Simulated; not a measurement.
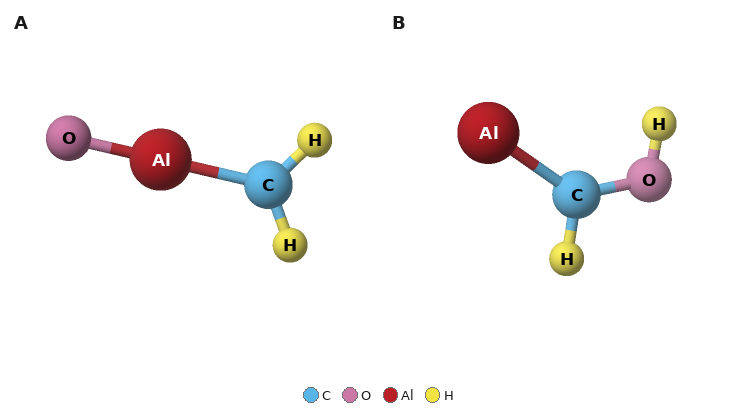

2 stationary structures of one formula. State: neutral, doublet. Geometries: PBE-D4/def2-SVP. Electronic energies: PBE-D4/def2-SVP, without zero-point energy. No frequency run is at hand to confirm each as a minimum.

> Rank them by energy, lowest first.

A is lowest; B lies 43.1 kJ/mol above it (Cs).

Time and hardware: of two timed runs behind this (inputs of 5 atoms), the shorter took 12 s of wall time and the longer 17 s, on 2 threads of Arm Neoverse V2. The hosts were shared with other jobs. The program was a development build.
